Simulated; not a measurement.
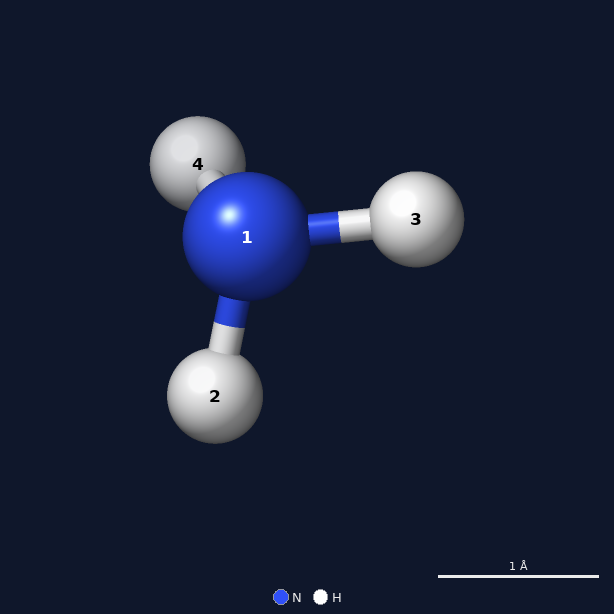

The picture comes from a calculation with the program.

The view is orthographic, and the bar gives the scale. Geometry: a fixed input geometry, not necessarily a minimum.

Reconstruct the coordinates (Å) as seen: x to the right, y up, z towards the viewer, origin at the mean of the atomic positions.

```xyz
4
NH3
N   -0.14   0.11   0.24
H   -0.34  -0.89   0.11
H    0.92   0.22   0.29
H   -0.45   0.56  -0.64
```
